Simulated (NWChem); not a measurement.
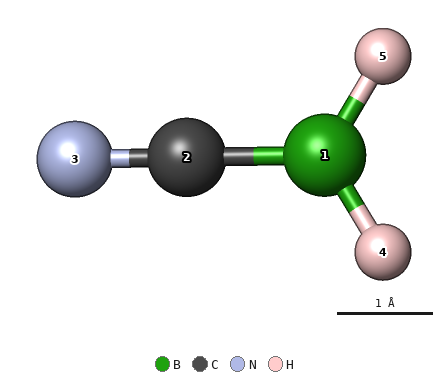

Figure 1. The input geometry (ball-and-stick view, seen at an oblique angle; atoms are numbered from 1 in the order of the input). Bond lengths as drawn: B–C 1.46 Å, B–H 1.21 Å and C–N 1.19 Å.

Single-point calculation, with input and output: CH$_{2}$BN (charge −1) (part 1 of 3)

- system: CH$_{2}$BN, charge −1, multiplicity 2
- method: B3LYP/6-311G, ROKS, dispersion D3(BJ) (NWChem 7.3.0)

The geometry comes from this level: GFN2-xTB.

### Input
```
start ch2bn
title "CH2BN B3LYP"
memory 2200 mb
charge -1
geometry units angstroms autosym 0.1 noautoz
   load ch2bn.xyz
end
basis spherical bse
   * library 6-311G
end
dft
   xc b3lyp
   mult 2
   rodft
   cgmin
   disp vdw 4
   grid fine
   convergence energy 1e-05 damp 90 ncydp 30
   maxiter 50
   mulliken
end
task dft energy
```

### File ch2bn.xyz
```
5
CH2BN B3LYP
B     -0.479260     0.201310    -0.246440
C      0.740110    -0.310900     0.381160
N      1.729380    -0.727540     0.890010
H     -0.889380    -0.271730    -1.280950
H     -1.100840     1.108860     0.256220
```

Machine: 1 thread of Intel Xeon (Granite Rapids), 64 GiB of memory available, shared host.

Command:
```bash
nwchem ch2bn.nw > ch2bn.out
```

### Log
```
Northwest Computational Chemistry Package (NWChem) 7.3.0
             --------------------------------------------------------

           Job information
           ---------------

    nwchem branch   = 7.3.0
    use scalapack   = T
    input           = ch2bn.nw
    prefix          = ch2bn.
    data base       = ./ch2bn.db
    status          = startup
    nproc           =        1

           Memory information
           ------------------

    heap     =     72089596 doubles =      550.0 Mbytes
    stack    =     72089601 doubles =      550.0 Mbytes
    global   =    144179200 doubles =     1100.0 Mbytes (distinct from heap & stack)
    total    =    288358397 doubles =     2200.0 Mbytes
    verify   = yes
    hardfail = no

           Directory information
           ---------------------

  0 permanent = .
  0 scratch   = .

                                NWChem Input Module
                                -------------------

                                    CH2BN B3LYP
                                    -----------

 Scaling coordinates for geometry "geometry" by  1.889725989
 (inverse scale =  0.529177249)

 C2V symmetry detected

                             Geometry "geometry" -> ""
                             -------------------------

 Output coordinates in angstroms (scale by  1.889725989 to convert to a.u.)

  No.       Tag          Charge          X              Y              Z
 ---- ---------------- ---------- -------------- -------------- --------------
    1 B                    5.0000     0.00000000     0.00000000    -1.30536287
    2 C                    6.0000     0.00000000     0.00000000     0.15857144
    3 N                    7.0000     0.00000000     0.00000000     1.34649904
    4 H                    1.0000     0.00000000    -1.03846459    -1.92505379
    5 H                    1.0000     0.00000000     1.03846459    -1.92505379

      Atomic Mass
      -----------

      B                 11.009310
      C                 12.000000
      N                 14.003070
      H                  1.007825

 Effective nuclear repulsion energy (a.u.)      46.0546183531

            Nuclear Dipole moment (a.u.)
            ----------------------------
        X                 Y               Z
 ---------------- ---------------- ----------------
     0.0000000000    -0.0000000000     0.0000000000

      Symmetry information
      --------------------

 Group name             C2v
 Group number             16
 Group order               4
 No. of unique centers     4

      Symmetry unique atoms

     1    2    3    4

            XYZ format geometry
            -------------------
     5
 geometry
 B                     0.00000000     0.00000000    -1.30536287
 C                     0.00000000     0.00000000     0.15857144
 N                     0.00000000     0.00000000     1.34649904
 H                     0.00000000    -1.03846459    -1.92505379
 H                     0.00000000     1.03846459    -1.92505379

 ==============================================================================
                                internuclear distances
 ------------------------------------------------------------------------------
       center one      |      center two      | atomic units |  angstroms
 ------------------------------------------------------------------------------
    2 C                |   1 B                |     2.76643  |     1.46393
    3 N                |   2 C                |     2.24486  |     1.18793
    4 H                |   1 B                |     2.28526  |     1.20931
    5 H                |   1 B                |     2.28526  |     1.20931
 ------------------------------------------------------------------------------
                         number of included internuclear distances:          4
 ==============================================================================

 ==============================================================================
                                 internuclear angles
 ------------------------------------------------------------------------------
        center 1       |       center 2       |       center 3       |  degrees
 ------------------------------------------------------------------------------
    2 C                |   1 B                |   4 H                |   120.83
    2 C                |   1 B                |   5 H                |   120.83
    4 H                |   1 B                |   5 H                |   118.35
    1 B                |   2 C                |   3 N                |   180.00
 ------------------------------------------------------------------------------
                            number of included internuclear angles:          4
 ==============================================================================

 Summary of "ao basis" -> "" (spherical)
 ------------------------------------------------------------------------------
       Tag                 Description            Shells   Functions and Types
 ---------------- ------------------------------  ------  ---------------------
 *                           6-311G                   on all atoms

                                 NWChem DFT Module
                                 -----------------

                                    CH2BN B3LYP

                      Basis "ao basis" -> "ao basis" (spherical)
                      -----
  [basis functions not shown]

 Summary of "ao basis" -> "ao basis" (spherical)
 ------------------------------------------------------------------------------
       Tag                 Description            Shells   Functions and Types
 ---------------- ------------------------------  ------  ---------------------
 B                           6-311G                  7       13   4s3p
 C                           6-311G                  7       13   4s3p
 N                           6-311G                  7       13   4s3p
 H                           6-311G                  3        3   3s

 Summary of "ao basis" -> "ao basis" (spherical)
 ------------------------------------------------------------------------------
       Tag                 Description            Shells   Functions and Types
 ---------------- ------------------------------  ------  ---------------------
 B                           6-311G                  7       13   4s3p
 C                           6-311G                  7       13   4s3p
 N                           6-311G                  7       13   4s3p
 H                           6-311G                  3        3   3s

      Symmetry analysis of basis
      --------------------------

        a1         24
        a2          0
        b1          9
        b2         12

  Caching 1-el integrals

            General Information
            -------------------
          SCF calculation type: DFT
          Wavefunction type:  restricted open shell.
          No. of atoms     :     5
          No. of electrons :    21
           Alpha electrons :    11
            Beta electrons :    10
          Charge           :    -1
          Spin multiplicity:     2
          Use of symmetry is: on ; symmetry adaption is: on
          Maximum number of iterations:  50
          AO basis - number of functions:    45
                     number of shells:    27
          Convergence on energy requested:  1.00D-05
          Convergence on density requested:  1.00D-05
          Convergence on gradient requested:  5.00D-04

              XC Information
              --------------
                         B3LYP Method XC Potential
                     Hartree-Fock (Exact) Exchange  0.200
                        Slater Exchange Functional  0.800 local
                    Becke 1988 Exchange Functional  0.720 non-local
              Lee-Yang-Parr Correlation Functional  0.810
                  VWN I RPA Correlation Functional  0.190 local

             Grid Information
             ----------------
          Grid used for XC integration:  fine
          Radial quadrature: Mura-Knowles
          Angular quadrature: Lebedev.
          Tag              B.-S. Rad. Rad. Pts. Rad. Cut. Ang. Pts.
          ---              ---------- --------- --------- ---------
          B                   0.85       70           8.0       590
          C                   0.70       70           8.0       590
          N                   0.65       70          10.0       590
          H                   0.35       60           9.0       590
          Grid pruning is: on
          Number of quadrature shells:   270
          Spatial weights used:  Erf1

          Convergence Information
          -----------------------
          Convergence aids based upon iterative change in
          total energy or number of iterations.
          Levelshifting, if invoked, occurs when the
          HOMO/LUMO gap drops below (HL_TOL):  1.00D-02
          DIIS, if invoked, will attempt to extrapolate
          using up to (NFOCK): 10 stored Fock matrices.

                    Damping(90%)  Levelshifting(0.5)       DIIS
                  --------------- ------------------- ---------------
          dE  on:    start            ASAP                start
          dE off:   30 iters         50 iters            50 iters

      Screening Tolerance Information
      -------------------------------
          Density screening/tol_rho:  1.00D-10
          AO Gaussian exp screening on grid/accAOfunc:  12
          CD Gaussian exp screening on grid/accCDfunc:  20
          XC Gaussian exp screening on grid/accXCfunc:  20
          Schwarz screening/accCoul:  1.00D-08

      Dispersion Parameters
      ---------------------

           DFT-D3BJ Model
          s6 scale factor  :        1.000000000000
          s8 scale factor  :        1.988900000000
          a1 parameter     :        0.398100000000
          a2 parameter     :        4.421100000000
              vdW contrib  :       -0.003967162763

      Superposition of Atomic Density Guess
      -------------------------------------

 Sum of atomic energies:        -117.50808323

 Renormalizing density from      20.00 to     21

      Non-variational initial energy
      ------------------------------

 Total energy =    -122.389389
 1-e energy   =    -260.684245
 2-e energy   =      92.240238
 HOMO         =       0.207418
 LUMO         =       0.363350

      Symmetry analysis of molecular orbitals - initial
      -------------------------------------------------

  Numbering of irreducible representations:

     1 a1          2 a2          3 b1          4 b2

  Orbital symmetries:

     1 a1          2 a1          3 a1          4 a1          5 a1
     6 a1          7 b2          8 b1          9 a1         10 b2
    11 b1         12 a1         13 b2         14 a1         15 b2
    16 b1         17 a1         18 a1         19 b2         20 b1
    21 a1

 ----------------------------------------------
         Quadratically convergent ROKS

 Convergence threshold     :          5.000E-04
 Maximum no. of iterations :           50
 Final Fock-matrix accuracy:          1.000E-08
 ----------------------------------------------

 Grid_pts file          = ./ch2bn.gridpts.0
 Record size in doubles =  12289        No. of grid_pts per rec  =   3070
 Max. records in memory =     59        Max. recs in file   = *********

              iter       energy          gnorm     gmax       time
             ----- ------------------- --------- --------- --------
                 1     -118.7649121886  1.63D+00  4.37D-01      0.2
                 2     -118.8982632032  5.33D-01  1.34D-01      0.6
                 3     -118.9081808984  2.25D-01  5.08D-02      0.8
                 4     -118.9115294102  1.17D-02  3.04D-03      1.1
                 5     -118.9115520059  1.12D-03  4.01D-04      1.4
                 6     -118.9115524342  1.50D-04  6.48D-05      1.7

         Total DFT energy =     -118.911552434232
      One electron energy =     -255.294903227502
           Coulomb energy =      104.332345263102
    Exchange-Corr. energy =      -14.003612822958
 Nuclear repulsion energy =       46.054618353125

    Dispersion correction =       -0.003967162763

 Numeric. integr. density =       20.999999995331

     Total iterative time =      1.6s

                       DFT Final Molecular Orbital Analysis
                       ------------------------------------

 Vector    1  Occ=2.000000D+00  E=-1.408141D+01  Symmetry=a1
              MO Center=  1.4D-20, -2.6D-19,  1.3D+00, r^2= 2.0D-02
   Bfn.  Coefficient  Atom+Function         Bfn.  Coefficient  Atom+Function
  ----- ------------  ---------------      ----- ------------  ---------------
    27      0.557251  3 N  s                 28      0.466084  3 N  s

 Vector    2  Occ=2.000000D+00  E=-9.970813D+00  Symmetry=a1
              MO Center= -2.0D-18,  7.0D-18,  1.6D-01, r^2= 2.8D-02
   Bfn.  Coefficient  Atom+Function         Bfn.  Coefficient  Atom+Function
  ----- ------------  ---------------      ----- ------------  ---------------
    14      0.562531  2 C  s                 15      0.464052  2 C  s

 Vector    3  Occ=2.000000D+00  E=-6.494965D+00  Symmetry=a1
              MO Center=  1.0D-18,  8.7D-18, -1.3D+00, r^2= 4.1D-02
   Bfn.  Coefficient  Atom+Function         Bfn.  Coefficient  Atom+Function
  ----- ------------  ---------------      ----- ------------  ---------------
     1      0.577575  1 B  s                  2      0.453790  1 B  s

 Vector    4  Occ=2.000000D+00  E=-6.865655D-01  Symmetry=a1
              MO Center= -1.3D-17, -1.8D-16,  8.7D-01, r^2= 5.5D-01
   Bfn.  Coefficient  Atom+Function         Bfn.  Coefficient  Atom+Function
  ----- ------------  ---------------      ----- ------------  ---------------
    32      0.444736  3 N  s                 19      0.331313  2 C  s
    36      0.238068  3 N  s                 28     -0.158404  3 N  s

 Vector    5  Occ=2.000000D+00  E=-3.574413D-01  Symmetry=a1
              MO Center=  3.8D-17, -3.3D-16, -6.1D-01, r^2= 1.3D+00
   Bfn.  Coefficient  Atom+Function         Bfn.  Coefficient  Atom+Function
  ----- ------------  ---------------      ----- ------------  ---------------
     6      0.332461  1 B  s                 19      0.282084  2 C  s
    23      0.228460  2 C  s                 22     -0.201052  2 C  pz
    32     -0.164449  3 N  s

 Vector    6  Occ=2.000000D+00  E=-1.950462D-01  Symmetry=a1
              MO Center= -4.8D-33, -2.7D-17, -1.1D+00, r^2= 2.9D+00
   Bfn.  Coefficient  Atom+Function         Bfn.  Coefficient  Atom+Function
  ----- ------------  ---------------      ----- ------------  ---------------
    19      0.255967  2 C  s                  6     -0.199683  1 B  s
    23      0.198760  2 C  s                 36     -0.195358  3 N  s
    32     -0.173943  3 N  s                  9      0.163576  1 B  pz
    41     -0.164230  4 H  s                 44     -0.164230  5 H  s
    10     -0.151273  1 B  s

 Vector    7  Occ=2.000000D+00  E=-1.605468D-01  Symmetry=b2
              MO Center=  7.0D-31, -3.4D-16, -6.0D-01, r^2= 2.7D+00
   Bfn.  Coefficient  Atom+Function         Bfn.  Coefficient  Atom+Function
  ----- ------------  ---------------      ----- ------------  ---------------
    21      0.206364  2 C  py                 8      0.187428  1 B  py
    34      0.173363  3 N  py                25      0.154723  2 C  py

 Vector    8  Occ=2.000000D+00  E=-1.348224D-01  Symmetry=a1
              MO Center=  6.6D-32, -3.3D-17,  1.1D+00, r^2= 2.1D+00
   Bfn.  Coefficient  Atom+Function         Bfn.  Coefficient  Atom+Function
  ----- ------------  ---------------      ----- ------------  ---------------
    36      0.305499  3 N  s                 39      0.287400  3 N  pz
    35      0.284113  3 N  pz                22     -0.242064  2 C  pz
    31      0.227019  3 N  pz                32      0.227577  3 N  s
    18     -0.152114  2 C  pz
```

Cost: the NWChem run behind this (5 atoms in its input) took 2.3 s (wall time) on one thread of Intel Xeon 6975P-C (Granite Rapids). The machine was shared, so the time is rough.
